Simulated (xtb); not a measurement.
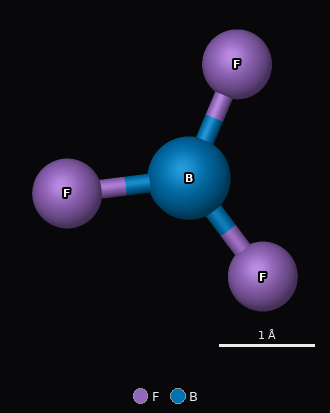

Figure 1. The structure (ball-and-stick view, seen on its broad side).

**Frequency calculation, with input and output: BF3**

The run: frequency calculation of BF3. Method and program: GFN2-xTB (xtb 6.7.1 later snapshot).

The geometry was optimised with GFN2-xTB.

The input (coord):
```
$coord
      1.019337168884      0.394971657308      2.200831736523  f
      0.000000000000     -0.000000000000      0.000018897261  b
     -0.496960176254     -2.293125960450     -0.730227969078  f
     -0.522376992630      1.898154303142     -1.470622664706  f
$end
```

File xcontrol:
```
$chrg 0
$spin 0
$hess
   step=0.005
$end
```

Command:
```bash
xtb coord --input xcontrol --gfn 2 --hess > run.log 2> xtb.err
```

Log:
```
* xtb version 6.7.1
   ID    Z sym.   atoms
    1    9 f      1, 3, 4
    2    5 b      2

           -------------------------------------------------
          |                Calculation Setup                |
           -------------------------------------------------

          program call               : xtb coord --input xcontrol --gfn 2 --hess
          coordinate file            : coord
          omp threads                :                     1

           -------------------------------------------------
          |                 G F N 2 - x T B                 |
           -------------------------------------------------

      * Hamiltonian:
        H0-scaling (s, p, d)           1.850000    2.230000    2.230000
        zeta-weighting                 0.500000
      * Dispersion:
        s8                             2.700000
        a1                             0.520000
        a2                             5.000000
        s9                             5.000000
      * Repulsion:
        kExp                           1.500000    1.000000
        rExp                           1.000000
      * Coulomb:
        alpha                          2.000000
        third order                    shell-resolved
        anisotropic                    true
        a3                             3.000000
        a5                             4.000000
        cn-shift                       1.200000
        cn-exp                         4.000000
        max-rad                        5.000000

          ...................................................
          :                      SETUP                      :
          :.................................................:
          :  # basis functions                  16          :
          :  # atomic orbitals                  16          :
          :  # shells                            8          :
          :  # electrons                        24          :
          :  max. iterations                   250          :
          :  Hamiltonian                  GFN2-xTB          :
          :  restarted?                      false          :
          :  GBSA solvation                  false          :
          :  PC potential                    false          :
          :  electronic temp.          300.0000000     K    :
          :  accuracy                    1.0000000          :
          :  -> integral cutoff          0.2500000E+02      :
          :  -> integral neglect         0.1000000E-07      :
          :  -> SCF convergence          0.1000000E-05 Eh   :
          :  -> wf. convergence          0.1000000E-03 e    :
          :  Broyden damping             0.4000000          :
          :  net charge                          0          :
          :  unpaired electrons                  0          :
          ...................................................

 iter      E             dE          RMSdq      gap      omega  full diag
   1    -15.5293414 -0.155293E+02  0.981E+00    9.70       0.0  T
   2    -15.6203928 -0.910515E-01  0.609E+00    7.58       1.0  T
   3    -15.6263870 -0.599415E-02  0.220E+00    8.41       1.0  T
   4    -15.6287963 -0.240932E-02  0.650E-01    8.23       1.0  T
   5    -15.6257467  0.304956E-02  0.798E-01    8.61       1.0  T
   6    -15.6292718 -0.352507E-02  0.673E-02    8.33       1.0  T
   7    -15.6292840 -0.122235E-04  0.430E-02    8.32       1.2  T
   8    -15.6292935 -0.948503E-05  0.443E-03    8.30      11.3  T
   9    -15.6292935 -0.934473E-08  0.299E-04    8.30     167.3  T
  10    -15.6292935 -0.396803E-09  0.150E-04    8.30     333.2  T

   *** convergence criteria satisfied after 10 iterations ***

         #    Occupation            Energy/Eh            Energy/eV
      -------------------------------------------------------------
         1        2.0000           -0.8832242             -24.0338
       ...           ...                  ...                  ...
         6        2.0000           -0.6047698             -16.4566
         7        2.0000           -0.6047697             -16.4566
         8        2.0000           -0.5606270             -15.2554
         9        2.0000           -0.5606255             -15.2554
        10        2.0000           -0.5545427             -15.0899
        11        2.0000           -0.5545420             -15.0899
        12        2.0000           -0.5536489             -15.0656 (HOMO)
        13                         -0.2485484              -6.7633 (LUMO)
        14                          0.2646060               7.2003
        15                          0.5226927              14.2232
        16                          0.5227346              14.2243
      -------------------------------------------------------------
                  HL-Gap            0.3051005 Eh            8.3022 eV
             Fermi-level           -0.4010987 Eh          -10.9144 eV

 SCC (total)                   0 d,  0 h,  0 min,  0.002 sec
 SCC setup                      ...        0 min,  0.000 sec (  2.825%)
 Dispersion                     ...        0 min,  0.000 sec (  0.960%)
 classical contributions        ...        0 min,  0.000 sec (  0.241%)
 integral evaluation            ...        0 min,  0.000 sec ( 12.339%)
 iterations                     ...        0 min,  0.001 sec ( 59.945%)
 molecular gradient             ...        0 min,  0.000 sec ( 18.418%)
 printout                       ...        0 min,  0.000 sec (  4.672%)

         :::::::::::::::::::::::::::::::::::::::::::::::::::::
         ::                     SUMMARY                     ::
         :::::::::::::::::::::::::::::::::::::::::::::::::::::
         :: total energy             -15.574515778885 Eh    ::
         :: gradient norm              0.000006794818 Eh/a0 ::
         :: HOMO-LUMO gap              8.302207265523 eV    ::
         ::.................................................::
         :: SCC energy               -15.629293523809 Eh    ::
         :: -> isotropic ES            0.072544743421 Eh    ::
         :: -> anisotropic ES         -0.000698537625 Eh    ::
         :: -> anisotropic XC         -0.008368133952 Eh    ::
         :: -> dispersion             -0.000969599765 Eh    ::
         :: repulsion energy           0.054777744924 Eh    ::
         :: add. restraining           0.000000000000 Eh    ::
         :: total charge              -0.000000000000 e     ::
         :::::::::::::::::::::::::::::::::::::::::::::::::::::

           -------------------------------------------------
          |                Numerical Hessian                |
           -------------------------------------------------
step length          :   0.00500
SCC accuracy         :   0.30000
Hessian scale factor :   1.00000
frozen atoms in %    :   0.00000    0
RMS gradient         :   0.00001
estimated CPU  time      0.00 min

writing file <hessian>, containing the non-mass-weighted Hessian matrix in atomic units (Eₕ/Bohr²).

 projected vibrational frequencies (cm⁻¹)
eigval :       -0.00    -0.00     0.00     0.00     0.00     0.00
eigval :      404.04   404.04   519.55   865.62  1407.00  1407.03
           -------------------------------------------------
          |                Property Printout                |
           -------------------------------------------------

    * Orbital Energies and Occupations

         #    Occupation            Energy/Eh            Energy/eV
      -------------------------------------------------------------
         1        2.0000           -0.8832237             -24.0337
         2        2.0000           -0.8750700             -23.8119
         3        2.0000           -0.8750678             -23.8118
         4        2.0000           -0.6259120             -17.0319
         5        2.0000           -0.6129629             -16.6796
         6        2.0000           -0.6047700             -16.4566
Molecule has the following symmetry elements: (C3) 3*(C2) (S3) 4*(sigma)
It seems to be the D3h point group
         7        2.0000           -0.6047699             -16.4566
         8        2.0000           -0.5606274             -15.2554
         9        2.0000           -0.5606259             -15.2554
        10        2.0000           -0.5545431             -15.0899
        11        2.0000           -0.5545424             -15.0899
        12        2.0000           -0.5536493             -15.0656 (HOMO)
        13                         -0.2485473              -6.7633 (LUMO)
        14                          0.2646086               7.2004
        15                          0.5226937              14.2232
        16                          0.5227356              14.2244
      -------------------------------------------------------------
                  HL-Gap            0.3051020 Eh            8.3022 eV
             Fermi-level           -0.4010983 Eh          -10.9144 eV

     #   Z          covCN         q      C6AA      α(0)
     1   9          0.723    -0.225    11.503     4.005
     2   5          2.166     0.675    24.368    10.191
     3   9          0.723    -0.225    11.503     4.005
     4   9          0.723    -0.225    11.503     4.005

 Mol. C6AA /au·bohr⁶  :        218.184115
 Mol. C8AA /au·bohr⁸  :       5100.021692
 Mol. α(0) /au        :         22.206526

Wiberg/Mayer (AO) data.
largest (>0.10) Wiberg bond orders for each atom

 ---------------------------------------------------------------------------
     #   Z sym  total        # sym  WBO       # sym  WBO       # sym  WBO
 ---------------------------------------------------------------------------
     1   9      1.206 --     2      1.093
     2   5      3.278 --     1      1.093     3      1.093     4      1.093
     3   9      1.205 --     2      1.093
     4   9      1.205 --     2      1.093
 ---------------------------------------------------------------------------

Topologies differ in total number of bonds
Writing topology from bond orders to xtbtopo.mol

molecular dipole:
                 x           y           z       tot (Debye)
 q only:        0.000       0.000       0.000
   full:        0.000       0.000       0.000       0.000
molecular quadrupole (traceless):
                xx          xy          yy          xz          yz          zz
 q only:        1.511      -0.186      -1.005      -1.138       0.084      -0.506
  q+dip:        2.477      -0.305      -1.647      -1.866       0.137      -0.830
   full:        3.110      -0.382      -2.068      -2.343       0.172      -1.042

           -------------------------------------------------
          |               Frequency Printout                |
           -------------------------------------------------
 projected vibrational frequencies (cm⁻¹)
eigval :       -0.00    -0.00     0.00     0.00     0.00     0.00
eigval :      404.04   404.04   519.55   865.62  1407.00  1407.03
 reduced masses (amu)
    1:     18.06    2:     17.59    3:     17.56    4:     18.35    5:     18.21    6:     17.76
    7:     17.66    8:     17.66    9:     11.61   10:     19.00   11:     12.17   12:     12.17
 IR intensities (km·mol⁻¹)
    1:      0.00    2:      0.00    3:      0.00    4:      0.00    5:      0.00    6:      0.00
    7:     28.15    8:     28.16    9:    177.52   10:      0.00   11:    545.27   12:    545.26
 Raman intensities (Ä⁴*amu⁻¹)
    1:      0.00    2:      0.00    3:      0.00    4:      0.00    5:      0.00    6:      0.00
    7:      0.00    8:      0.00    9:      0.00   10:      0.00   11:      0.00   12:      0.00
 output can be read by thermo (or use thermo option).
 writing <g98.out> molden fake output.
 recommended (thermochemical) frequency scaling factor: 1.0
           -------------------------------------------------
          |             Thermodynamic Functions             |
           -------------------------------------------------

d3h symmetry found (for desy threshold:  0.10E+00) used in thermo

          ...................................................
          :                      SETUP                      :
          :.................................................:
          :  # frequencies                           6      :
          :  # imaginary freq.                       0      :
          :  linear?                             false      :
          :  only rotor calc.                    false      :
          :  symmetry                              d3h      :
          :  rotational number                       6      :
          :  scaling factor                  1.0000000      :
          :  rotor cutoff                   50.0000000 cm⁻¹ :
          :  imag. cutoff                  -20.0000000 cm⁻¹ :
          :.................................................:

    mode    ω/cm⁻¹     T·S(HO)/kcal·mol⁻¹    T·S(FR)/kcal·mol⁻¹   T·S(vib)
   ------------------------------------------------------------------------
   ------------------------------------------------------------------------

   temp. (K)  partition function   enthalpy   heat capacity  entropy
                                   cal/mol     cal/K/mol   cal/K/mol   J/K/mol
 298.15  VIB   1.51                  562.768      4.885      2.702
         ROT  0.602E+04              888.727      2.981     20.276
         INT  0.907E+04             1451.496      7.865     22.978
         TR   0.171E+26             1481.212      4.968     38.560
         TOT                        2932.7082    12.8334    61.5382   257.4758

       T/K    H(0)-H(T)+PV         H(T)/Eh          T*S/Eh         G(T)/Eh
   ------------------------------------------------------------------------
    298.15    0.467357E-02    0.160810E-01    0.292388E-01   -0.131578E-01
   ------------------------------------------------------------------------

         :::::::::::::::::::::::::::::::::::::::::::::::::::::
         ::                  THERMODYNAMIC                  ::
         :::::::::::::::::::::::::::::::::::::::::::::::::::::
         :: total free energy         -15.587673578116 Eh   ::
         ::.................................................::
         :: total energy              -15.574515778975 Eh   ::
         :: zero point energy           0.011407411119 Eh   ::
         :: G(RRHO) w/o ZPVE           -0.024565210260 Eh   ::
         :: G(RRHO) contrib.           -0.013157799142 Eh   ::
         :::::::::::::::::::::::::::::::::::::::::::::::::::::

           -------------------------------------------------
          | TOTAL ENERGY              -15.574515778975 Eh   |
          | TOTAL ENTHALPY            -15.558434799780 Eh   |
          | TOTAL FREE ENERGY         -15.587673578116 Eh   |
          | GRADIENT NORM               0.000006548148 Eh/α |
          | HOMO-LUMO GAP               8.302248119288 eV   |
           -------------------------------------------------

------------------------------------------------------------------------
------------------------------------------------------------------------
 total:
 *  cpu-time:     0 d,  0 h,  0 min,  0.031 sec
 * ratio c/w:     1.000 speedup
 SCF:
 *  cpu-time:     0 d,  0 h,  0 min,  0.002 sec
 * ratio c/w:     1.000 speedup
 analytical hessian:
 *  cpu-time:     0 d,  0 h,  0 min,  0.021 sec
 * ratio c/w:     1.000 speedup
```

File vibspectrum:
```
$vibrational spectrum
#  mode     symmetry     wave number   IR intensity    selection rules
#                         cm**(-1)      (km*mol⁻¹)        IR
     1                      -0.00         0.00000          -
     2                      -0.00         0.00000          -
     3                       0.00         0.00000          -
     4                       0.00         0.00000          -
     5                       0.00         0.00000          -
     6                       0.00         0.00000          -
     7        a            404.04        28.15198         YES
     8        a            404.04        28.15534         YES
     9        a            519.55       177.52230         YES
    10        a            865.62         0.00000         NO
    11        a           1407.00       545.27190         YES
    12        a           1407.03       545.25890         YES
$end
```

Standard error:
```
normal termination of xtb
```

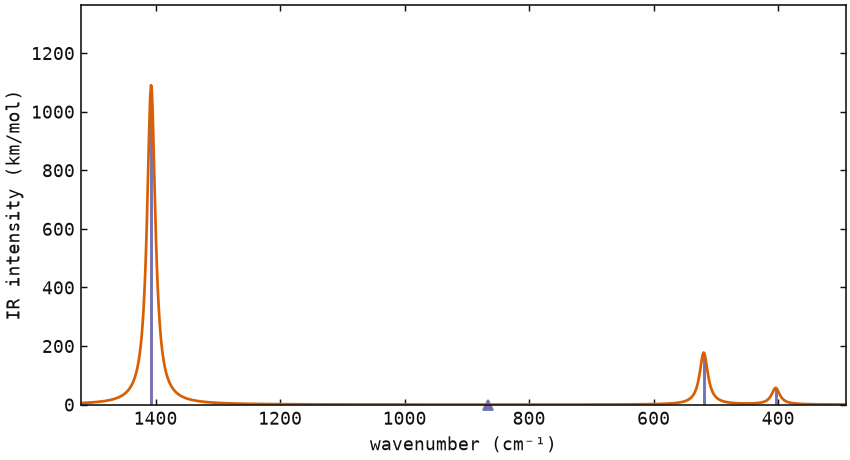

Figure 2. Harmonic infrared spectrum, unscaled: sticks (degenerate modes added up, dark ones marked on the axis) with a Lorentzian envelope of 16 cm⁻¹ full width, scaled to the tallest stick. 6 modes from 404 to 1407 cm⁻¹, none imaginary. The strongest line is at 1407 cm⁻¹ (1091 km/mol). All modes, in cm⁻¹ (km/mol): 404 (28), 404 (28), 520 (178), 866 (0.0), 1407 (545), 1407 (545).

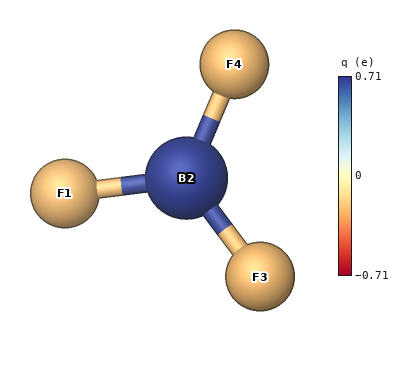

Figure 3. Mulliken charges, as the colour of each atom (ball-and-stick view, seen on its broad side; atoms are numbered from 1 in the order of the input). By element: F −0.22 and B +0.67 e.

Results in brief:

```tsv
quantity	value
outcome	converged
electrons treated	24
total energy	−15.574516 hartree
dispersion energy	−0.000970 hartree
basis functions	16
HOMO	−15.07 eV
LUMO	−6.76 eV
zero-point energy	0.011407 hartree
dipole moment	0.00 D
wavenumbers, lowest and highest	404 and 1407 cm⁻¹
hardware	1 thread of Arm Neoverse V1, 24 GiB of memory available, shared host
peak memory	0.072 GiB
```

Notes:

Settings noted for this run: method = gfn2-xtb; task = frequencies; x = {"hess_step": 0.005}; geo = {"prev": "A"}.
